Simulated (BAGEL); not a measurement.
**CH6GeS (SMILES C[S][GeH3]) at RI-MP2/6-31G(d) (density fitting with qzvpp-jkfit, spherical functions)**

Aim: the energy change on altering one bond length of CH6GeS at RI-MP2/6-31G* (density fitting with qzvpp-jkfit, spherical functions), from 2 runs. 

Program for the calculation: BAGEL 1.2.2.

1 further run of the same task is left out (set aside as unsound or not needed).

### Step 1. The system as given

CH6GeS: 9 atoms, total charge 0, spin state singlet. As SMILES, `C[S][GeH3]`. Geometry: relaxed at PBE0-D4/def2-TZVP.

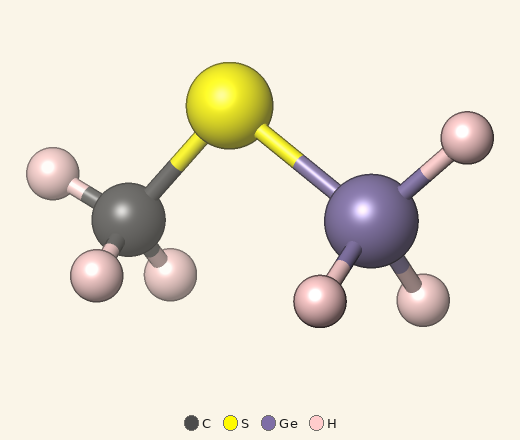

Viewed from a chosen angle; carbon dark grey, sulfur yellow, germanium purple, hydrogen pink.

### Step 2. The energy at RI-MP2/6-31G(d) (density fitting with qzvpp-jkfit, spherical functions)

input.json reads:

```json
{ "bagel" : [

{
  "title" : "molecule",
  "basis" : "6-31gs.json",
  "df_basis" : "qzvpp-jkfit",
  "angstrom" : true,
  "geometry" : [
    { "atom" : "C", "xyz" : [   -0.731400,    1.034600,   -0.884800 ] },
    { "atom" : "S", "xyz" : [    0.995800,    0.493000,   -0.775100 ] },
    { "atom" : "Ge", "xyz" : [    0.793200,   -1.010500,    0.834400 ] },
    { "atom" : "H", "xyz" : [   -1.388400,    0.211200,   -1.166300 ] },
    { "atom" : "H", "xyz" : [   -0.772000,    1.796300,   -1.663400 ] },
    { "atom" : "H", "xyz" : [   -1.069500,    1.475300,    0.053600 ] },
    { "atom" : "H", "xyz" : [    2.192100,   -1.592900,    1.068400 ] },
    { "atom" : "H", "xyz" : [   -0.191300,   -2.112600,    0.401600 ] },
    { "atom" : "H", "xyz" : [    0.260000,   -0.340700,    2.114300 ] }
  ]
},
{
  "title" : "hf"
},
{
  "title" : "mp2",
  "ncore" : 15
}

]}
```

The basis set 6-31G* is read from a file made from the Basis Set Exchange's data (not shown).

Run with:

```sh
BAGEL_NUM_THREADS=1 BAGEL input.json > input.out
```

Output:

```text
* using 1 threads per process

  ===============================================================
  ===============================================================

  *** Geometry ***

  { "atom" : "C", "xyz" : [     -1.382146,      1.955111,     -1.672030 ] },
  { "atom" : "S", "xyz" : [      1.881789,      0.931635,     -1.464727 ] },
  { "atom" : "Ge", "xyz" : [      1.498931,     -1.909568,      1.576787 ] },
  { "atom" : "H", "xyz" : [     -2.623696,      0.399110,     -2.203988 ] },
  { "atom" : "H", "xyz" : [     -1.458869,      3.394515,     -3.143370 ] },
  { "atom" : "H", "xyz" : [     -2.021062,      2.787913,      0.101289 ] },
  { "atom" : "H", "xyz" : [      4.142469,     -3.010145,      2.018983 ] },
  { "atom" : "H", "xyz" : [     -0.361505,     -3.992235,      0.758914 ] },
  { "atom" : "H", "xyz" : [      0.491329,     -0.643830,      3.995448 ] },

  Number of auxiliary basis functions:      577

  Since a DF basis is specified, we compute 2- and 3-index integrals:
    o Being stored without compression. Storage requirement is 0.027 GB

  Number of basis functions:       76
  Number of electrons      :       60

    * METHOD: MOLECULE                             0.36

  *** RHF ***

  === Nuclear Repulsion ===
   264.1407378115

      * DIIS with orbital gradients will be used.

  === RHF iteration (6-31gs.json) ===
      0      -2513.90095484          0.00874232           0.10
      1      -2513.94692887          0.00289003           0.09
      2      -2513.95136555          0.00127215           0.09
      3      -2513.95215800          0.00018536           0.09
      4      -2513.95217928          0.00005859           0.10
      5      -2513.95218203          0.00001702           0.09
      6      -2513.95218229          0.00000480           0.09
      7      -2513.95218232          0.00000148           0.09
      8      -2513.95218232          0.00000038           0.09
      9      -2513.95218232          0.00000014           0.09
     10      -2513.95218232          0.00000005           0.09
     11      -2513.95218232          0.00000002           0.09
     12      -2513.95218232          0.00000001           0.09
    * SCF iteration converged.

    * Permanent dipole moment:
           (    0.600650,     0.150529,    -0.312794) a.u.

    * METHOD: HF                                   1.43

  *** RHF ***

  === Nuclear Repulsion ===
   264.1407378115

      * DIIS with orbital gradients will be used.

  === RHF iteration (6-31gs.json) ===
      0      -2513.95218232          0.00000000           0.09
    * SCF iteration converged.

    * Permanent dipole moment:
           (    0.600650,     0.150529,    -0.312793) a.u.

  === DF-MP2 calculation ===

    * freezing 15 orbitals
    * 3-index integral transformation done
    * assembly done

      MP2 correlation energy:   -0.4973039605      0.04

      MP2 total energy:       -2514.4494862844

    * METHOD: MP2                                  0.23

  ===============================================================
```

Run time: 2.3 s. Hardware: 1 thread of Intel Xeon Platinum 8488C (Sapphire Rapids), shared host; peak memory 0.14 GiB.

### Step 3. The distorted shape

input.json reads:

```json
{ "bagel": [

{
  "title": "molecule",
  "basis": "6-31gs.json",
  "df_basis": "qzvpp-jkfit",
  "angstrom": "true",
  "geometry": [
    { "atom": "C", "xyz": [   -0.402922,    1.446273,   -0.744059 ] },
    { "atom": "S", "xyz": [    1.324278,    0.904673,   -0.634359 ] },
    { "atom": "Ge", "xyz": [    1.121678,   -0.598827,    0.975141 ] },
    { "atom": "H", "xyz": [   -1.388400,    0.211200,   -1.166300 ] },
    { "atom": "H", "xyz": [   -0.443522,    2.207973,   -1.522659 ] },
    { "atom": "H", "xyz": [   -0.741022,    1.886973,    0.194341 ] },
    { "atom": "H", "xyz": [    2.520578,   -1.181227,    1.209141 ] },
    { "atom": "H", "xyz": [    0.137178,   -1.700927,    0.542341 ] },
    { "atom": "H", "xyz": [    0.588478,    0.070973,    2.255041 ] }
  ]
},
{ "title": "hf" },
{ "title": "mp2", "ncore": 15 }

]}
```

The basis set 6-31G* is read from a file made from the Basis Set Exchange's data (not shown).

Run with:

```sh
BAGEL_NUM_THREADS=1 BAGEL input.json > input.out
```

Output:

```text
* using 1 threads per process

  ===============================================================
  ===============================================================

  *** Geometry ***

  { "atom" : "C", "xyz" : [     -0.761412,      2.733060,     -1.406068 ] },
  { "atom" : "S", "xyz" : [      2.502523,      1.709584,     -1.198765 ] },
  { "atom" : "Ge", "xyz" : [      2.119664,     -1.131619,      1.842749 ] },
  { "atom" : "H", "xyz" : [     -2.623696,      0.399110,     -2.203988 ] },
  { "atom" : "H", "xyz" : [     -0.838135,      4.172464,     -2.877408 ] },
  { "atom" : "H", "xyz" : [     -1.400329,      3.565862,      0.367251 ] },
  { "atom" : "H", "xyz" : [      4.763202,     -2.232196,      2.284945 ] },
  { "atom" : "H", "xyz" : [      0.259229,     -3.214286,      1.024876 ] },
  { "atom" : "H", "xyz" : [      1.112062,      0.134120,      4.261410 ] },

  Number of auxiliary basis functions:      577

  Since a DF basis is specified, we compute 2- and 3-index integrals:
    o Being stored without compression. Storage requirement is 0.027 GB

  Number of basis functions:       76
  Number of electrons      :       60

    * METHOD: MOLECULE                             0.37

  *** RHF ***

  === Nuclear Repulsion ===
   262.2232072209

      * DIIS with orbital gradients will be used.

  === RHF iteration (6-31gs.json) ===
      0      -2513.81686589          0.00823885           0.10
      1      -2513.86142002          0.00286752           0.09
      2      -2513.86613819          0.00141598           0.09
      3      -2513.86718514          0.00020708           0.09
      4      -2513.86722785          0.00007421           0.10
      5      -2513.86723549          0.00002276           0.10
      6      -2513.86723614          0.00000683           0.10
      7      -2513.86723619          0.00000253           0.10
      8      -2513.86723620          0.00000069           0.13
      9      -2513.86723620          0.00000019           0.09
     10      -2513.86723620          0.00000007           0.09
     11      -2513.86723620          0.00000003           0.09
     12      -2513.86723620          0.00000001           0.09
     13      -2513.86723620          0.00000000           0.09
    * SCF iteration converged.

    * Permanent dipole moment:
           (    0.339028,     0.028372,    -0.410894) a.u.

    * METHOD: HF                                   1.62

  *** RHF ***

  === Nuclear Repulsion ===
   262.2232072209

      * DIIS with orbital gradients will be used.

  === RHF iteration (6-31gs.json) ===
      0      -2513.86723620          0.00000000           0.09
    * SCF iteration converged.

    * Permanent dipole moment:
           (    0.339028,     0.028373,    -0.410894) a.u.

  === DF-MP2 calculation ===

    * freezing 15 orbitals
    * 3-index integral transformation done
    * assembly done

      MP2 correlation energy:   -0.5058674728      0.04

      MP2 total energy:       -2514.3731036687

    * METHOD: MP2                                  0.24

  ===============================================================
```

Run time: 2.5 s. Hardware: 1 thread of Intel Xeon Platinum 8488C (Sapphire Rapids), shared host; peak memory 0.14 GiB.

### Step 4. What came out

At RI-MP2/6-31G* (density fitting with qzvpp-jkfit, spherical functions), 15 core orbitals frozen:

```
                                                         quantity           value
                                        first shape: total energy  -2514.44949 Eh
        first shape: correlation energy (15 core orbitals frozen)      -497.3 mEh
                                    distorted shape: total energy  -2514.37310 Eh
    distorted shape: correlation energy (15 core orbitals frozen)      -505.9 mEh
energy change with the C1–H4 bond stretched from 1.090 to 1.635 Å        2.078 eV
```

**Reading.** One bond (distorted shape) is far stretched, which a spin-restricted single reference describes badly; perturbation theory on it can break down and give far too much correlation. With the C1–H4 bond stretched from 1.090 to 1.635 Å the energy rises by 2.08 eV (201 kJ/mol). The first shape isn't relaxed at this level, so the change isn't measured from a minimum. A restricted reference can't describe the breaking bond well at this length.
